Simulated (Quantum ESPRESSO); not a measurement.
# MgS, zinc blende or diamond type, strained in the (001) plane, stepped through biaxial strain in the plane, part 3 of 6

Wanted: a table for MgS, zinc blende or diamond type, strained in the (001) plane against biaxial strain in the plane, and what can be fitted to it.

Quantum ESPRESSO 7.5; plane-wave DFT, PBE, GBRV ultrasoft pseudopotentials.

So far. Step 2 (Variable-cell relaxation of the reference):  The last row is no step: it is a fresh SCF in the final cell with a new plane-wave basis, +0 meV from the row before. Step 3 (Variable-cell relaxation, -4 %):  The last row is no step: it is a fresh SCF in the final cell with a new plane-wave basis, -1 meV from the row before.

The structure was built from a prototype and need not be the compound's stable phase.

## 5. Complex bands with pwcond.x, -4 %

Level of this step: complex band structure by pwcond; plane-wave DFT, PBE, GBRV ultrasoft pseudopotentials (Quantum ESPRESSO).

pwcond with ikind = 0 solves for the decaying states at each energy.

File m0.cbs.in:

```
&inputcond
  outdir = './out'
  prefixl = 'm0.scf'
  band_file = 'm0.cbs'
  ikind = 0
  ewind = 4.0
  epsproj = 1e-05
  nz1 = 7
  energy0 = 5.55
  denergy = -0.15
/
3
  0.00000000 0.00000000 1.00000000
  0.50000000 0.00000000 1.00000000
  0.50000000 0.50000000 1.00000000
45
```

On the command line:

```bash
$ OMP_NUM_THREADS=1 mpirun -n 4 pwcond.x -in m0.cbs.in > m0.cbs.out
```

Log:

```text
[banner, memory and clock lines left out]
Program PWCOND v.7.5 starts

          URL

     ./out/m0.scf.save/

     IMPORTANT: XC functional enforced from input :
     Exchange-correlation= PBE
                           (   1   4   3   4   0   0   0)
     Any further DFT definition will be discarded
     Please, verify this is what you really want

     Reading collected, re-writing distributed wavefunctions

===== INPUT FILE containing the left lead =====

     GEOMETRY:

     lattice parameter (alat)  =       7.3062  a.u.
     the volume                =     603.6536 (a.u.)^3
     the cross section         =      53.3803 (a.u.)^2
     l of the unit cell        =       1.5478 (alat)
     number of atoms/cell      =            4
     number of atomic types    =            2

     crystal axes: (cart. coord. in units of alat)
               a(1) = (  1.0000  0.0000  0.0000 )
               a(2) = (  0.0000  1.0000  0.0000 )
               a(3) = (  0.0000  0.0000  1.5478 )

   Cartesian axes

     site n.     atom                  positions (alat units)
          1        Mg     tau(  1)=(  0.0000  0.0000  1.5478  )
          2        S      tau(  2)=(  0.5000  0.0000  0.3870  )
          3        Mg     tau(  3)=(  0.5000  0.5000  0.7739  )
          4        S      tau(  4)=(  0.0000  0.5000  1.1609  )

     nr1s                      =           30
     nr2s                      =           30
     nr3s                      =           45
     nr1sx                     =           30
     nr2sx                     =           30
     nr3sx                     =           45
     nr1                       =           36
     nr2                       =           36
     nr3                       =           54
     nr1x                      =           36
     nr2x                      =           36
     nr3x                      =           54

 _______________________________
  Radii of nonlocal spheres:

     type       ibeta     ang. mom.          radius (alat units)
       Mg         1         0                    0.2073
       Mg         2         0                    0.2073
       Mg         3         0                    0.2073
       Mg         4         1                    0.2073
       Mg         5         1                    0.2073
       Mg         6         2                    0.2073
       Mg         7         2                    0.2073
       S          1         0                    0.2064
       S          2         0                    0.2064
       S          3         1                    0.2064
       S          4         1                    0.2064
       S          5         2                    0.2064
       S          6         2                    0.2064
----- General information -----

----- Complex band structure calculation -----

     nrx                       =           30
     nry                       =           30
     nz1                       =            7

     energy0               =         5.5E+00
     denergy               =        -1.5E-01
     nenergy               =         45
     ecut2d                =         4.0E+01
     ewind                 =         4.0E+00
     epsproj               =         1.0E-05

     number of k_|| points=    3
                       cryst. coord.
        k(    1) = (   0.0000000   0.0000000), wk =   0.3333333
        k(    2) = (   0.5000000   0.0000000), wk =   0.3333333
        k(    3) = (   0.5000000   0.5000000), wk =   0.3333333
----- Information about left lead -----

     nocros                   =           19
     noins                    =           55
     norb                     =           93
     norbf                    =           93
     nrz                      =           45

      iorb      type   ibeta   ang. mom.   m       position (alat)
        1        1       1        0        1   taunew(   1)=(  0.0000  0.0000  0.0000)
        2        1       2        0        1   taunew(   2)=(  0.0000  0.0000  0.0000)
        3        1       3        0        1   taunew(   3)=(  0.0000  0.0000  0.0000)
        4        1       4        1        1   taunew(   4)=(  0.0000  0.0000  0.0000)
        5        1       4        1        2   taunew(   5)=(  0.0000  0.0000  0.0000)
        6        1       4        1        3   taunew(   6)=(  0.0000  0.0000  0.0000)
        7        1       5        1        1   taunew(   7)=(  0.0000  0.0000  0.0000)
        8        1       5        1        2   taunew(   8)=(  0.0000  0.0000  0.0000)
        9        1       5        1        3   taunew(   9)=(  0.0000  0.0000  0.0000)
       10        1       6        2        1   taunew(  10)=(  0.0000  0.0000  0.0000)
       11        1       6        2        2   taunew(  11)=(  0.0000  0.0000  0.0000)
       12        1       6        2        3   taunew(  12)=(  0.0000  0.0000  0.0000)
       13        1       6        2        4   taunew(  13)=(  0.0000  0.0000  0.0000)
       14        1       6        2        5   taunew(  14)=(  0.0000  0.0000  0.0000)
       15        1       7        2        1   taunew(  15)=(  0.0000  0.0000  0.0000)
       16        1       7        2        2   taunew(  16)=(  0.0000  0.0000  0.0000)
       17        1       7        2        3   taunew(  17)=(  0.0000  0.0000  0.0000)
       18        1       7        2        4   taunew(  18)=(  0.0000  0.0000  0.0000)
       19        1       7        2        5   taunew(  19)=(  0.0000  0.0000  0.0000)
       20        2       1        0        1   taunew(  20)=(  0.5000  0.0000  0.3870)
       21        2       2        0        1   taunew(  21)=(  0.5000  0.0000  0.3870)
       22        2       3        1        1   taunew(  22)=(  0.5000  0.0000  0.3870)
       23        2       3        1        2   taunew(  23)=(  0.5000  0.0000  0.3870)
       24        2       3        1        3   taunew(  24)=(  0.5000  0.0000  0.3870)
       25        2       4        1        1   taunew(  25)=(  0.5000  0.0000  0.3870)
       26        2       4        1        2   taunew(  26)=(  0.5000  0.0000  0.3870)
       27        2       4        1        3   taunew(  27)=(  0.5000  0.0000  0.3870)
       28        2       5        2        1   taunew(  28)=(  0.5000  0.0000  0.3870)
       29        2       5        2        2   taunew(  29)=(  0.5000  0.0000  0.3870)
       30        2       5        2        3   taunew(  30)=(  0.5000  0.0000  0.3870)
       31        2       5        2        4   taunew(  31)=(  0.5000  0.0000  0.3870)
       32        2       5        2        5   taunew(  32)=(  0.5000  0.0000  0.3870)
       33        2       6        2        1   taunew(  33)=(  0.5000  0.0000  0.3870)
       34        2       6        2        2   taunew(  34)=(  0.5000  0.0000  0.3870)
       35        2       6        2        3   taunew(  35)=(  0.5000  0.0000  0.3870)
       36        2       6        2        4   taunew(  36)=(  0.5000  0.0000  0.3870)
       37        2       6        2        5   taunew(  37)=(  0.5000  0.0000  0.3870)
       38        1       1        0        1   taunew(  38)=(  0.5000  0.5000  0.7739)
       39        1       2        0        1   taunew(  39)=(  0.5000  0.5000  0.7739)
       40        1       3        0        1   taunew(  40)=(  0.5000  0.5000  0.7739)
       41        1       4        1        1   taunew(  41)=(  0.5000  0.5000  0.7739)
       42        1       4        1        2   taunew(  42)=(  0.5000  0.5000  0.7739)
       43        1       4        1        3   taunew(  43)=(  0.5000  0.5000  0.7739)
       44        1       5        1        1   taunew(  44)=(  0.5000  0.5000  0.7739)
       45        1       5        1        2   taunew(  45)=(  0.5000  0.5000  0.7739)
       46        1       5        1        3   taunew(  46)=(  0.5000  0.5000  0.7739)
       47        1       6        2        1   taunew(  47)=(  0.5000  0.5000  0.7739)
       48        1       6        2        2   taunew(  48)=(  0.5000  0.5000  0.7739)
       49        1       6        2        3   taunew(  49)=(  0.5000  0.5000  0.7739)
       50        1       6        2        4   taunew(  50)=(  0.5000  0.5000  0.7739)
       51        1       6        2        5   taunew(  51)=(  0.5000  0.5000  0.7739)
       52        1       7        2        1   taunew(  52)=(  0.5000  0.5000  0.7739)
       53        1       7        2        2   taunew(  53)=(  0.5000  0.5000  0.7739)
       54        1       7        2        3   taunew(  54)=(  0.5000  0.5000  0.7739)
       55        1       7        2        4   taunew(  55)=(  0.5000  0.5000  0.7739)
       56        1       7        2        5   taunew(  56)=(  0.5000  0.5000  0.7739)
       57        2       1        0        1   taunew(  57)=(  0.0000  0.5000  1.1609)
       58        2       2        0        1   taunew(  58)=(  0.0000  0.5000  1.1609)
       59        2       3        1        1   taunew(  59)=(  0.0000  0.5000  1.1609)
       60        2       3        1        2   taunew(  60)=(  0.0000  0.5000  1.1609)
       61        2       3        1        3   taunew(  61)=(  0.0000  0.5000  1.1609)
       62        2       4        1        1   taunew(  62)=(  0.0000  0.5000  1.1609)
       63        2       4        1        2   taunew(  63)=(  0.0000  0.5000  1.1609)
       64        2       4        1        3   taunew(  64)=(  0.0000  0.5000  1.1609)
       65        2       5        2        1   taunew(  65)=(  0.0000  0.5000  1.1609)
       66        2       5        2        2   taunew(  66)=(  0.0000  0.5000  1.1609)
       67        2       5        2        3   taunew(  67)=(  0.0000  0.5000  1.1609)
       68        2       5        2        4   taunew(  68)=(  0.0000  0.5000  1.1609)
       69        2       5        2        5   taunew(  69)=(  0.0000  0.5000  1.1609)
       70        2       6        2        1   taunew(  70)=(  0.0000  0.5000  1.1609)
       71        2       6        2        2   taunew(  71)=(  0.0000  0.5000  1.1609)
       72        2       6        2        3   taunew(  72)=(  0.0000  0.5000  1.1609)
       73        2       6        2        4   taunew(  73)=(  0.0000  0.5000  1.1609)
       74        2       6        2        5   taunew(  74)=(  0.0000  0.5000  1.1609)
       75        1       1        0        1   taunew(  75)=(  0.0000  0.0000  1.5478)
       76        1       2        0        1   taunew(  76)=(  0.0000  0.0000  1.5478)
       77        1       3        0        1   taunew(  77)=(  0.0000  0.0000  1.5478)
       78        1       4        1        1   taunew(  78)=(  0.0000  0.0000  1.5478)
       79        1       4        1        2   taunew(  79)=(  0.0000  0.0000  1.5478)
       80        1       4        1        3   taunew(  80)=(  0.0000  0.0000  1.5478)
       81        1       5        1        1   taunew(  81)=(  0.0000  0.0000  1.5478)
       82        1       5        1        2   taunew(  82)=(  0.0000  0.0000  1.5478)
       83        1       5        1        3   taunew(  83)=(  0.0000  0.0000  1.5478)
       84        1       6        2        1   taunew(  84)=(  0.0000  0.0000  1.5478)
       85        1       6        2        2   taunew(  85)=(  0.0000  0.0000  1.5478)
       86        1       6        2        3   taunew(  86)=(  0.0000  0.0000  1.5478)
       87        1       6        2        4   taunew(  87)=(  0.0000  0.0000  1.5478)
       88        1       6        2        5   taunew(  88)=(  0.0000  0.0000  1.5478)
       89        1       7        2        1   taunew(  89)=(  0.0000  0.0000  1.5478)
       90        1       7        2        2   taunew(  90)=(  0.0000  0.0000  1.5478)
       91        1       7        2        3   taunew(  91)=(  0.0000  0.0000  1.5478)
       92        1       7        2        4   taunew(  92)=(  0.0000  0.0000  1.5478)
       93        1       7        2        5   taunew(  93)=(  0.0000  0.0000  1.5478)
 ngper, shell number =          177          27
 ngper, n2d =          177         139
---  E-Ef =    5.5500000  k =    0.0000000   0.0000000
---  ie =          1  ik =          1
 Nchannels of the left tip =            0
 Right moving states:
   k1(2pi/a)   k2(2pi/a)   E-Ef (eV)
 Left moving states:
   k1(2pi/a)   k2(2pi/a)   E-Ef (eV)

---  E-Ef =    5.4000000  k =    0.0000000   0.0000000
---  ie =          2  ik =          1
 Nchannels of the left tip =            0
 Right moving states:
   k1(2pi/a)   k2(2pi/a)   E-Ef (eV)
 Left moving states:
   k1(2pi/a)   k2(2pi/a)   E-Ef (eV)
[... further energies and points left out ...]
---  E-Ef =   -0.9000000  k =    0.5000000   0.5000000
---  ie =         44  ik =          3
 Nchannels of the left tip =            0
 Right moving states:
   k1(2pi/a)   k2(2pi/a)   E-Ef (eV)
 Left moving states:
   k1(2pi/a)   k2(2pi/a)   E-Ef (eV)

---  E-Ef =   -1.0500000  k =    0.5000000   0.5000000
---  ie =         45  ik =          3
 Nchannels of the left tip =            0
 Right moving states:
   k1(2pi/a)   k2(2pi/a)   E-Ef (eV)
 Left moving states:
   k1(2pi/a)   k2(2pi/a)   E-Ef (eV)

Note: The following floating-point exceptions are signalling: IEEE_UNDERFLOW_FLAG
Note: The following floating-point exceptions are signalling: IEEE_UNDERFLOW_FLAG
Note: The following floating-point exceptions are signalling: IEEE_UNDERFLOW_FLAG
Note: The following floating-point exceptions are signalling: IEEE_UNDERFLOW_FLAG
```

Elapsed: 3 min, on 4 MPI ranks of Arm Neoverse V1, shared host; peak memory 0.31 GiB.

K across = (0, 0) in the cell's reciprocal vectors; values within 0.0025 1/Å of each other count once, columns are sorted by size at each energy, a dash where no further value was kept. Im kz of the slowest decaying states against energy, zero at the highest filled level of the SCF mesh:

```tsv
energy (eV)	decay 1 (Å⁻¹)	decay 2 (Å⁻¹)	decay 3 (Å⁻¹)
-1.050	0.345	0.883	1.36
-0.450	0.83	1.31	1.82
0.000	0.06	0.148	0.787
0.450	0.214	0.398	0.743
1.050	0.25	0.535	0.68
1.500	0.256	0.589	0.628
1.950	0.246	0.571	0.621
2.550	0.208	0.482	0.643
3.000	0.151	0.401	0.648
3.450	0.293	0.645	0.857
4.050	0.631	0.755	1.45
4.500	0.612	0.667	1.40
4.950	0.562	0.588	1.36
5.550	0.14	0.369	0.544
```

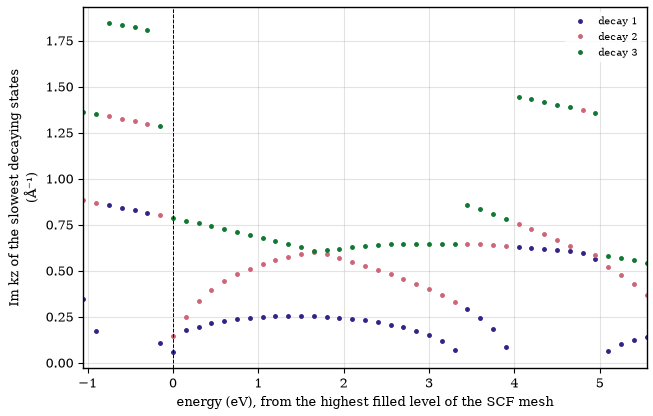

Im kz of the slowest decaying states, plotted against energy.

K across = (1/2, 0) in the cell's reciprocal vectors; values within 0.0025 1/Å of each other count once, columns are sorted by size at each energy, a dash where no further value was kept. The Im kz of the slowest decaying states by energy, zero at the highest filled level of the SCF mesh:

```tsv
energy (eV)	decay 1 (Å⁻¹)	decay 2 (Å⁻¹)	decay 3 (Å⁻¹)
-1.05	1.03	1.35	-
-0.60	0.104	0.871	1.31
-0.30	0.211	0.616	1.28
0.00	0.268	0.702	1.25
0.15	0.289	0.784	1.24
0.45	0.322	0.861	1.21
0.90	0.354	0.909	1.16
1.35	0.373	0.925	1.11
1.65	0.379	0.926	1.08
2.10	0.38	0.919	1.03
2.40	0.375	0.909	0.996
2.85	0.361	0.89	0.943
3.15	0.346	0.873	0.906
3.60	0.314	0.844	0.848
4.05	0.266	0.787	0.811
4.35	0.221	0.743	0.786
4.80	0.104	0.673	0.744
5.10	0.621	0.713	1.66
5.55	0.534	0.662	1.62
```

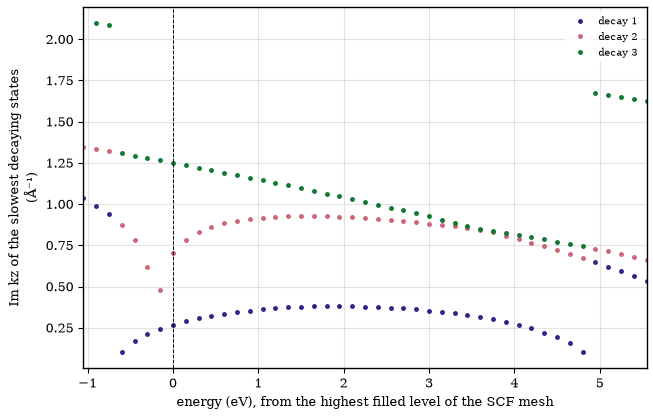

Im kz of the slowest decaying states against energy.

K across = (1/2, 1/2) in the cell's reciprocal vectors; values within 0.0025 1/Å of each other count once, columns are sorted by size at each energy, a dash where no further value was kept. Im kz of the slowest decaying states against energy, zero at the highest filled level of the SCF mesh:

```tsv
energy (eV)	decay 1 (Å⁻¹)	decay 2 (Å⁻¹)	decay 3 (Å⁻¹)
-1.05	0.225	0.285	2.08
-0.60	0.343	0.401	2.04
-0.30	0.388	0.432	2.02
0.00	0.419	0.448	2.00
0.15	0.43	0.452	1.99
0.45	0.449	0.455	1.97
0.90	0.448	0.464	1.94
1.35	0.43	0.47	1.91
1.65	0.413	0.469	1.88
2.10	0.379	0.46	1.85
2.40	0.349	0.451	1.82
2.85	0.292	0.431	1.79
3.15	0.24	0.413	1.77
3.60	0.109	0.379	1.73
4.05	0.336	1.69	1.91
4.35	0.3	1.67	1.89
4.80	0.228	1.63	1.86
5.10	0.023	0.156	1.60
5.55	0.13	1.56	1.82
```

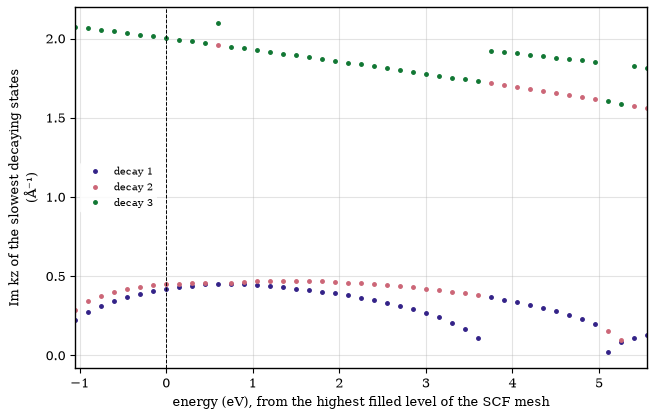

Im kz of the slowest decaying states against energy.

(Part 3 of 6 ends here.)

[Logs are printed without paths, hosts, clocks, repeated set-up lines and the standing remarks that a program may print on its own settings, such as how far it seeks lower states.]

[Hosts, paths, dates, database ids (printed as entryN), source tags and the programs' standing remarks are cut or masked in the printed files.]

[Maps of the electrostatic potential energy from the unnamed code leave out the sawtooth potential of an applied field or a dipole correction, so their vacuum need not be flat; planar profiles and work functions include it.]
